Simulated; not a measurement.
# Dielectric response of GaP (110) films, part 3 of 5

How well do thin zincblende GaP (110) films screen a perpendicular field?

Plane-wave DFT, PBE, built-in PAW (the session's first sound run).

So far, gap on the k-mesh (eV): step 2 (relaxing the film, 10 atoms, units 5) 0.972; step 4 (applied field, field 0.05 V/Å) 0.972; step 5 (applied field, field -0.05 V/Å) 0.972; step 7 (field 0.05 V/Å, other threshold, other force threshold) 0.971; step 8 (field -0.05 V/Å, other threshold, other force threshold) 0.971.

## 9. Response with the atoms relaxed, 10 atoms, units 5

This step: plane-wave DFT, PBE, built-in PAW; response to a field along the normal, atoms relaxed.

The two relaxed runs give the static response.

Numbers from this step:

```yaml
equivalent_conductor_thickness_p_eps_0ae: 9.748 Å
distance_between_the_outer_atoms: 8.261 Å
inner_field_over_outer_field: 0.08518
local_eps_in_the_middle: 11.74
```

Local field over the applied field, running mean. From the potentials at -0.05 and 0.05 V/Å; running mean over 1.927 Å, taken twice. Local field over applied field against z:

```
z (Å)  local field over applied field
    4                           0.999
    5                           0.991
    6                           0.934
    7                           0.742
    8                           0.443
    9                           0.166
   10                          0.0411
   11                          0.0500
   12                          0.0779
   13                          0.0930
   14                          0.0772
   15                          0.0399
   16                          0.0544
   17                           0.240
   18                           0.537
   19                           0.811
   20                           0.961
   21                           0.995
```

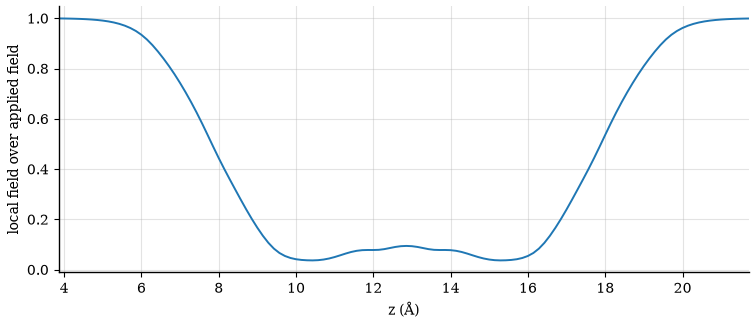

Local field over applied field against z.

The induced dipole is that of a conductor 9.75 Å thick.

## 10. Relaxation, 16 atoms, units 8

This step: plane-wave DFT, PBE, built-in PAW.

System of this step: GaP (110), 8 units. The cell holds 16 atoms: 8 Ga and 8 P. Cell: a = 3.854 Å, b = 5.450 Å, c = 31.488 Å, α = 90.0°, β = 90.0°, γ = 90.0°. It derives from GaP (zincblende GaP). Vacuum lies along c.

The next thickness, treated alike, so that differences show the interior and the faces cancel.

File input.yaml:

```yaml
crystal:
  lattice:
    - [3.85373196, 0.0, 0.0]
    - [0.0, 5.45, 0.0]
    - [0.0, 0.0, 31.4880618511]
  atoms:
    - { symbol: Ga, position: [0.5, 0.5, 0.2858226093] }
    - { symbol: P, position: [0.0, 0.75, 0.2858226093] }
    - { symbol: Ga, position: [0.0, 0.0, 0.3470161495] }
    - { symbol: P, position: [0.5, 0.25, 0.3470161495] }
    - { symbol: Ga, position: [0.5, 0.5, 0.4082096897] }
    - { symbol: P, position: [0.0, 0.75, 0.4082096897] }
    - { symbol: Ga, position: [0.0, 0.0, 0.4694032299] }
    - { symbol: P, position: [0.5, 0.25, 0.4694032299] }
    - { symbol: Ga, position: [0.5, 0.5, 0.5305967701] }
    - { symbol: P, position: [0.0, 0.75, 0.5305967701] }
    - { symbol: Ga, position: [0.0, 0.0, 0.5917903103] }
    - { symbol: P, position: [0.5, 0.25, 0.5917903103] }
    - { symbol: Ga, position: [0.5, 0.5, 0.6529838505] }
    - { symbol: P, position: [0.0, 0.75, 0.6529838505] }
    - { symbol: Ga, position: [0.0, 0.0, 0.7141773907] }
    - { symbol: P, position: [0.5, 0.25, 0.7141773907] }
kpoints:
  mp_grid: { grid: [8, 6, 1] }
hamiltonian:
  xc: pbe
scf:
  occupations: { method: fixed }
  convergence: { dr2_threshold: 1.0e-09 }
efield:
  axis: 3
  dipole_correction: true
  ramp_position: 0.97
  ramp_width: 0.06
relax:
  f_tol: 0.003
  max_steps: 100
output:
  write_potential: true
  write_density: true
  volumetric_format: npy
```

Launch:

```sh
$ dft run input.yaml --threads 4 --pin off --max-ram 8192MiB --backend cpu --events-out ev --progress --plain --runs-dir out
```

Numbers of over 12 decimals in the logs are rounded to 6 here.

What it wrote:

```text
[...]
Crystal: 16 atoms, lattice volume = 661.339 Å³
Basis set: ecut = 420 eV, 12975 PW (Γ), exchange–correlation on 54×80×432 points (8 copies of the dense FFT grid, shifted against one another)
Bands: 88, of which v1, the nominal top of the filled ones, is band 72 counted from 1 (71 counted from 0)
Symmetry: 2 space group operations
[...]
- { symbol: Ga, position: [0.5, 0.486728, 0.531749] }
    - { symbol: P, position: [0.0, 0.738935, 0.530520] }
    - { symbol: Ga, position: [0.0, -0.012167, 0.592281] }
    - { symbol: P, position: [0.5, 0.241579, 0.594194] }
    - { symbol: Ga, position: [0.5, 0.483510, 0.658250] }
    - { symbol: P, position: [0.0, 0.736690, 0.654727] }
    - { symbol: Ga, position: [0.0, 0.056930, 0.704370] }
    - { symbol: P, position: [0.5, 0.267796, 0.724634] }
[key lines of the parts left out:]
SCF converged after 6 iterations
Free energy (F): -36314.458284 eV
Fermi energy:    0.807654 eV
Dipole field:    D = 0.000009 V/Å  (p = 0.000032 e·Å, saw-weighted, corrected)
Work function:   Φ+ = 5.2331 eV   Φ− = 5.2333 eV
```

Wall time 3.3 min (4 threads of Arm Neoverse V2, shared host); peak memory 1.8 GiB.

Relaxation path:

```
step  energy less that of the first step (eV)  largest force component (eV/Å)
   1                                   0.0000                          1.4772
   2                                  -0.9901                          0.8377
   3                                  -1.3554                          0.2461
   4                                  -1.3860                          0.2183
   5                                  -1.3936                          0.0222
   6                                  -1.3937                          0.0034
   7                                  -1.3937                          0.0008
```

The run keeps the 2 symmetry operations that it works with, so distortions that break them were not tested.

The atoms that moved most (Å):

```
atom     dx      dy      dz  length
 Ga1  0.000   0.310   0.309   0.438
Ga15  0.000   0.310  -0.309   0.438
  P2  0.000   0.097  -0.329   0.343
 P16  0.000   0.097   0.329   0.343
 Ga3  0.000  -0.090  -0.166   0.189
Ga13  0.000  -0.090   0.166   0.189
 P14  0.000  -0.073   0.055   0.091
  P4  0.000  -0.073  -0.055   0.091
```

The relaxation took 7 steps and lowered the energy by 1.4 eV; the largest force on the free atoms ends at 8.4e-4 eV/Å.

The gap is 1.10 eV, with the valence edge 5.23 eV and the conduction edge 4.13 eV under the upper vacuum level.

## 11. Single point on the relaxed film, 16 atoms, units 8

The next thickness, treated alike, so that differences show the interior and the faces cancel.

File input.yaml:

```yaml
crystal:
  lattice:
    - [3.85373196, 0.0, 0.0]
    - [0.0, 5.45, 0.0]
    - [0.0, 0.0, 31.4880618511]
  atoms:
    - { symbol: Ga, position: [0.5, 0.5569301825, 0.2956298501] }
    - { symbol: P, position: [0.0, 0.7677959492, 0.2753658881] }
    - { symbol: Ga, position: [0.0, -0.0164902981, 0.3417495364] }
    - { symbol: P, position: [0.5, 0.2366900149, 0.3452733139] }
    - { symbol: Ga, position: [0.5, 0.4878326305, 0.4077191595] }
    - { symbol: P, position: [0.0, 0.7415788355, 0.405806473] }
    - { symbol: Ga, position: [0.0, -0.0132721668, 0.4682514044] }
    - { symbol: P, position: [0.5, 0.2389351961, 0.4694796695] }
    - { symbol: Ga, position: [0.5, 0.4867278078, 0.5317485842] }
    - { symbol: P, position: [0.0, 0.7389351785, 0.5305203415] }
    - { symbol: Ga, position: [0.0, -0.012167431, 0.592280834] }
    - { symbol: P, position: [0.5, 0.2415787752, 0.594193536] }
    - { symbol: Ga, position: [0.5, 0.4835095763, 0.6582504491] }
    - { symbol: P, position: [0.0, 0.7366899123, 0.6547266985] }
    - { symbol: Ga, position: [0.0, 0.0569300324, 0.7043701524] }
    - { symbol: P, position: [0.5, 0.2677958046, 0.7246341095] }
kpoints:
  mp_grid: { grid: [8, 6, 1] }
hamiltonian:
  xc: pbe
scf:
  occupations: { method: fixed }
  convergence: { dr2_threshold: 1.0e-09 }
efield:
  axis: 3
  dipole_correction: true
  ramp_position: 0.97
  ramp_width: 0.06
output:
  eigenvalues: true
  write_potential: true
  write_density: true
  volumetric_format: npy
  elf: true
```

What it wrote:

```text
[...]
Crystal: 16 atoms, lattice volume = 661.339 Å³
Basis set: ecut = 420 eV, 12975 PW (Γ)
Bands: 88, of which v1, the nominal top of the filled ones, is band 72 counted from 1 (71 counted from 0)
Symmetry: 2 space group operations
k-points: 20 of 48 (time reversal used)
[...]
k-point 0: bands = [... 68 lower, 0.4311, 0.5654, 0.6740, 0.8077, 2.5333, 2.5616, 2.6976, 2.7653, ... 12 higher]
  k-point 1: bands = [... 68 lower, 0.3226, 0.4685, 0.4794, 0.5263, 2.4910, 2.7670, 2.9470, 3.0200, ... 12 higher]
  k-point 2: bands = [... 68 lower, -0.0053, 0.0090, 0.1219, 0.2043, 2.4529, 2.5837, 2.9482, 2.9612, ... 12 higher]
  k-point 19: bands = [... 68 lower, -0.4151, -0.4151, -0.0173, -0.0173, 2.2943, 2.2943, 3.3668, 3.3668, ... 12 higher]
[key lines of the parts left out:]
SCF converged after 12 iterations
Free energy (F): -36314.458309 eV
Fermi energy:    0.807666 eV
Dipole field:    D = 0.000002 V/Å  (p = 0.000009 e·Å, saw-weighted, corrected)
Work function:   Φ+ = 5.2331 eV   Φ− = 5.2332 eV
```

The job ended after 49 s (4 threads; peak memory 2.1 GiB).

The gap is 1.10 eV, with the valence edge 5.23 eV and the conduction edge 4.13 eV under the upper vacuum level.

## 12. Single point, 16 atoms, units 8, field 0.05 V/Å

input.yaml, as its differences from that of step 11:

```diff
@@ -28,3 +28,3 @@
   occupations: { method: fixed }
-  convergence: { dr2_threshold: 1.0e-09 }
+  convergence: { dr2_threshold: 1.0e-10 }
 efield:
@@ -34,4 +34,4 @@
   ramp_width: 0.06
+  amplitude: 0.05
 output:
-  eigenvalues: true
   write_potential: true
@@ -39,2 +39 @@
   volumetric_format: npy
-  elf: true
```

What it wrote:

```text
[...]
Crystal: 16 atoms, lattice volume = 661.339 Å³
Basis set: ecut = 420 eV, 12975 PW (Γ)
Bands: 88, of which v1, the nominal top of the filled ones, is band 72 counted from 1 (71 counted from 0)
Symmetry: 2 space group operations
k-points: 20 of 48 (time reversal used)
[...]
k-point 0: bands = [... 68 lower, 0.4304, 0.5664, 0.6730, 0.8093, 2.5309, 2.5610, 2.6963, 2.7678, ... 12 higher]
  k-point 1: bands = [... 68 lower, 0.3219, 0.4654, 0.4805, 0.5304, 2.4895, 2.7677, 2.9407, 3.0255, ... 12 higher]
  k-point 2: bands = [... 68 lower, -0.0203, 0.0257, 0.1173, 0.2090, 2.4495, 2.5862, 2.9438, 2.9642, ... 12 higher]
  k-point 19: bands = [... 68 lower, -0.4288, -0.4009, -0.0418, 0.0073, 2.2748, 2.3132, 3.3643, 3.3690, ... 12 higher]
[key lines of the parts left out:]
SCF converged after 15 iterations
Free energy (F): -36314.460475 eV
Fermi energy:    0.809304 eV
Dipole field:    D = 0.023700 V/Å  (p = 0.086618 e·Å, saw-weighted, corrected)
```

Elapsed: 53 s, on 4 threads; peak memory 2.1 GiB; 3.5 min of CPU time.

The dipole is 0.0866 e·Å, and the gap on the mesh 1.072 eV.

## 13. Atoms held, 16 atoms, units 8, field -0.05 V/Å

input.yaml, as its differences from that of step 12:

```diff
@@ -34,3 +34,3 @@
   ramp_width: 0.06
-  amplitude: 0.05
+  amplitude: -0.05
 output:
```

What it wrote:

```text
[...]
Crystal: 16 atoms, lattice volume = 661.339 Å³
Basis set: ecut = 420 eV, 12975 PW (Γ)
Bands: 88, of which v1, the nominal top of the filled ones, is band 72 counted from 1 (71 counted from 0)
Symmetry: 2 space group operations
k-points: 20 of 48 (time reversal used)
[...]
k-point 0: bands = [... 68 lower, 0.4304, 0.5664, 0.6730, 0.8093, 2.5309, 2.5610, 2.6963, 2.7678, ... 12 higher]
  k-point 1: bands = [... 68 lower, 0.3219, 0.4654, 0.4805, 0.5304, 2.4895, 2.7677, 2.9407, 3.0255, ... 12 higher]
  k-point 2: bands = [... 68 lower, -0.0203, 0.0257, 0.1173, 0.2090, 2.4495, 2.5862, 2.9438, 2.9642, ... 12 higher]
  k-point 19: bands = [... 68 lower, -0.4288, -0.4009, -0.0418, 0.0073, 2.2748, 2.3132, 3.3643, 3.3690, ... 12 higher]
[key lines of the parts left out:]
SCF converged after 15 iterations
Free energy (F): -36314.460475 eV
Fermi energy:    0.809305 eV
Dipole field:    D = -0.023700 V/Å  (p = -0.086618 e·Å, saw-weighted, corrected)
```

Wall time 53 s (4 threads); peak memory 2.1 GiB.

The dipole is -0.0866 e·Å, and the gap on the mesh 1.072 eV.

## 14. Response with the atoms held, 16 atoms, units 8

This step: plane-wave DFT, PBE, built-in PAW; response to a field along the normal, atoms held.

Local field over the applied field, running mean. From the potentials at -0.05 and 0.05 V/Å; running mean over 1.927 Å, taken twice. Local field over applied field against z:

```
z (Å)  local field over applied field
  5.0                           0.990
  7.5                           0.584
 10.0                          0.0792
 12.5                          0.0883
 15.0                          0.0917
 17.5                          0.0895
 20.0                          0.0885
 22.5                           0.163
 25.0                           0.859
```

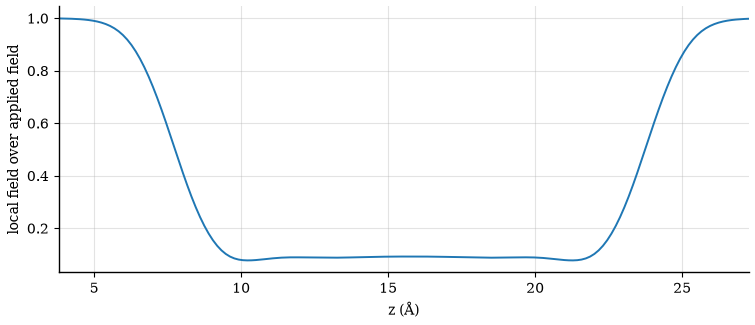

Local field over applied field against z.

The induced dipole is that of a conductor 14.93 Å thick.

## 15. Relaxing the film, 24 atoms, units 12

This step: plane-wave DFT, PBE, built-in PAW.

System of this step: GaP (110), 12 units. The cell holds 24 atoms: 12 Ga and 12 P. Its edges and angles: a = 3.854 Å, b = 5.450 Å, c = 39.196 Å, α = 90.0°, β = 90.0°, γ = 90.0°. It derives from GaP (zincblende GaP). Vacuum lies along c.

The next thickness, treated alike, so that differences show the interior and the faces cancel.

File input.yaml:

```yaml
crystal:
  lattice:
    - [3.85373196, 0.0, 0.0]
    - [0.0, 5.45, 0.0]
    - [0.0, 0.0, 39.1955257661]
  atoms:
    - { symbol: Ga, position: [0.5, 0.5, 0.229618045] }
    - { symbol: P, position: [0.0, 0.75, 0.229618045] }
    - { symbol: Ga, position: [0.0, 0.0, 0.2787784005] }
    - { symbol: P, position: [0.5, 0.25, 0.2787784005] }
    - { symbol: Ga, position: [0.5, 0.5, 0.3279387559] }
    - { symbol: P, position: [0.0, 0.75, 0.3279387559] }
    - { symbol: Ga, position: [0.0, 0.0, 0.3770991114] }
    - { symbol: P, position: [0.5, 0.25, 0.3770991114] }
    - { symbol: Ga, position: [0.5, 0.5, 0.4262594668] }
    - { symbol: P, position: [0.0, 0.75, 0.4262594668] }
    - { symbol: Ga, position: [0.0, 0.0, 0.4754198223] }
    - { symbol: P, position: [0.5, 0.25, 0.4754198223] }
    - { symbol: Ga, position: [0.5, 0.5, 0.5245801777] }
    - { symbol: P, position: [0.0, 0.75, 0.5245801777] }
    - { symbol: Ga, position: [0.0, 0.0, 0.5737405332] }
    - { symbol: P, position: [0.5, 0.25, 0.5737405332] }
    - { symbol: Ga, position: [0.5, 0.5, 0.6229008886] }
    - { symbol: P, position: [0.0, 0.75, 0.6229008886] }
    - { symbol: Ga, position: [0.0, 0.0, 0.6720612441] }
    - { symbol: P, position: [0.5, 0.25, 0.6720612441] }
    - { symbol: Ga, position: [0.5, 0.5, 0.7212215995] }
    - { symbol: P, position: [0.0, 0.75, 0.7212215995] }
    - { symbol: Ga, position: [0.0, 0.0, 0.770381955] }
    - { symbol: P, position: [0.5, 0.25, 0.770381955] }
kpoints:
  mp_grid: { grid: [8, 6, 1] }
hamiltonian:
  xc: pbe
scf:
  occupations: { method: fixed }
  convergence: { dr2_threshold: 1.0e-09 }
efield:
  axis: 3
  dipole_correction: true
  ramp_position: 0.97
  ramp_width: 0.06
relax:
  f_tol: 0.003
  max_steps: 100
output:
  write_potential: true
  write_density: true
  volumetric_format: npy
```

What it wrote:

```text
[...]
Crystal: 24 atoms, lattice volume = 823.217 Å³
Basis set: ecut = 420 eV, 16085 PW (Γ), exchange–correlation on 54×80×540 points (8 copies of the dense FFT grid, shifted against one another)
Bands: 132, of which v1, the nominal top of the filled ones, is band 108 counted from 1 (107 counted from 0)
Symmetry: 2 space group operations
[...]
- { symbol: Ga, position: [2.283546521651309e-18, -0.00826304, 0.674084] }
    - { symbol: P, position: [0.5, 0.245524, 0.675463] }
    - { symbol: Ga, position: [0.5, 0.487312, 0.726953] }
    - { symbol: P, position: [3.3775591132331444e-18, 0.740513, 0.724213] }
    - { symbol: Ga, position: [-7.115163905423703e-18, 0.060789, 0.764081] }
    - { symbol: P, position: [0.5, 0.271799, 0.780306] }
[key lines of the parts left out:]
SCF converged after 8 iterations
Free energy (F): -54472.675925 eV
Fermi energy:    2.057428 eV
Dipole field:    D = -0.000000 V/Å  (p = -0.000001 e·Å, saw-weighted, corrected)
Work function:   Φ+ = 5.2202 eV   Φ− = 5.2202 eV
```

Wall time 7.4 min (4 threads); peak memory 2.9 GiB; 29 min of CPU time.

Step by step:

```
step  energy less that of the first step (eV)  largest force component (eV/Å)
   1                                   0.0000                          1.4856
   2                                  -0.9930                          0.8414
   3                                  -1.3645                          0.2563
   4                                  -1.4167                          0.0806
   5                                  -1.4186                          0.0061
   6                                  -1.4186                          0.0023
```

The run keeps the 2 symmetry operations that it works with, so distortions that break them were not tested.

The atoms that moved most (Å):

```
atom     dx      dy      dz  length
 Ga1  0.000   0.331   0.247   0.413
Ga23  0.000   0.331  -0.247   0.413
  P2  0.000   0.119  -0.389   0.407
 P24  0.000   0.119   0.389   0.407
 Ga3  0.000  -0.069  -0.225   0.235
Ga21  0.000  -0.069   0.225   0.235
 P20  0.000  -0.024   0.133   0.136
  P6  0.000  -0.024  -0.133   0.136
```

Running mean over 1.927 Å of the planar mean; the ramp of the sawtooth is left out. Table of electron's electrostatic potential energy less the highest filled level by z:

```
z (Å)  electron's electrostatic potential energy less the highest filled level (eV)
    4                                                                          5.22
    6                                                                          5.18
    8                                                                         0.226
   10                                                                         -3.89
   12                                                                         -3.40
   14                                                                         -3.46
   16                                                                         -3.50
   18                                                                         -3.50
   20                                                                         -3.51
   22                                                                         -3.51
   24                                                                         -3.52
   26                                                                         -3.50
   28                                                                         -3.62
   30                                                                         -3.22
   32                                                                          4.03
   34                                                                          5.22
```

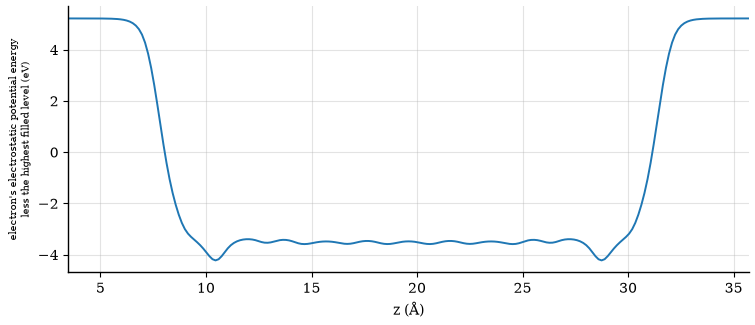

Electron's electrostatic potential energy less the highest filled level against z.

The relaxation took 6 steps and lowered the energy by 1.4 eV; the largest force on the free atoms ends at 0.0023 eV/Å.

The gap is 1.08 eV, with the valence edge 5.22 eV and the conduction edge 4.14 eV under the upper vacuum level.

## 16. Side by side

Times are for 4 threads of Arm Neoverse V2, shared host. The series side by side:

```
no.  units  gap by band count (eV)  ionisation energy, upper face (eV)  electron affinity, upper face (eV)     time  memory (GiB)
  1      5                  0.9722                               5.257                               4.285     83 s           1.2
  2      8                   1.099                               5.233                               4.135  3.3 min           1.8
  3     12                   1.083                               5.220                               4.137  7.4 min           2.9
```

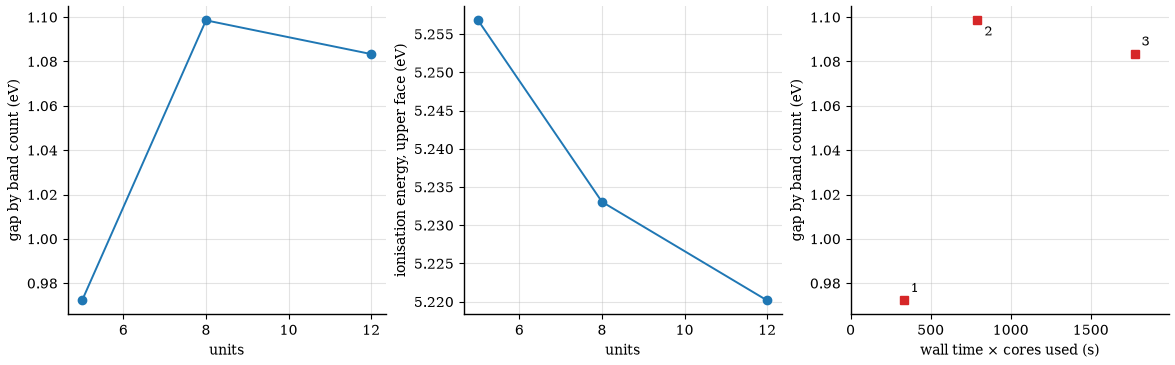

The series as plots; the last panel sets the first result against cost, with the runs numbered as in the table.

The valence density, planar mean (5) oscillates, so the rows of the table below give means over windows of 2 Å about each position, cut where the curve ends. Its maxima inside the range that stand out by 2 % of the span (Å: e/Å³): 9.3: 0.938, 10.9: 0.977, 12.9: 0.976, 14.9: 0.977, 16.4: 0.938. Its minima: 10.0: 0.245, 11.9: 0.190, 13.9: 0.190, 15.7: 0.245.

The runs together. Table of valence density, planar mean by z; means over each step:

```
z (Å)  5 (e/Å³)  8 (e/Å³)  12 (e/Å³)
    4    5.1e-6    6.0e-6     7.2e-6
    6   0.00144   0.00168    0.00201
    8     0.125     0.136      0.153
   10     0.588     0.594      0.596
   12     0.423     0.414      0.418
   14     0.424     0.455      0.449
   16     0.502     0.433      0.438
   18    0.0791     0.448      0.439
   20    6.3e-4     0.424      0.436
   22    2.3e-6     0.460      0.437
   24         0    0.0618      0.435
```

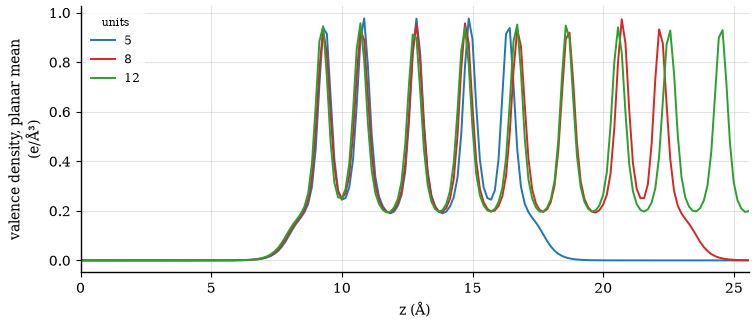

Valence density, planar mean, plotted against z.

(Continued in part 4 of 5.)

[Logs are printed without paths, hosts, clocks, repeated set-up lines and the standing remarks that a program may print on its own settings, such as how far it seeks lower states.]

[Hosts, paths, dates, database ids (printed as entryN), source tags and the programs' standing remarks are cut or masked in the printed files.]

[Maps of the electrostatic potential energy from the program leave out the sawtooth potential of an applied field or a dipole correction, so their vacuum need not be flat; planar profiles and work functions include it.]
